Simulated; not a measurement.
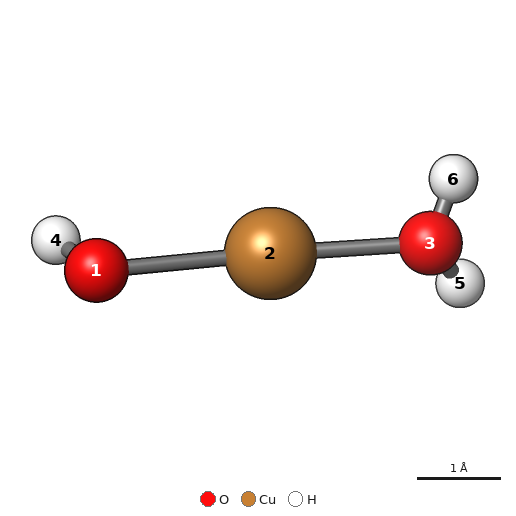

Source: calculation with the program.

Numbered structure. The species is neutral and a spin singlet. Geometry: moved along internal coordinates away from the minimum.

> How are the neighbours of atom 2 arranged?

Cu2 has 2 neighbours (O1 at 2.13, O3 at 1.94 Å); the arrangement is linear.

> Describe the coordination of atom 3.

O3 has 3 neighbours (Cu2 at 1.94, H5 at 0.96, H6 at 0.83 Å); the arrangement is trigonal pyramidal.

> What is the geometry at O1?

O1 has 2 neighbours (Cu2 at 2.13, H4 at 0.96 Å); the arrangement is bent.

The PBE-D4/def2-TZVPP run behind this (6 atoms in its input) took 1.2 s on 4 threads (processor not recorded). The program was a development build.
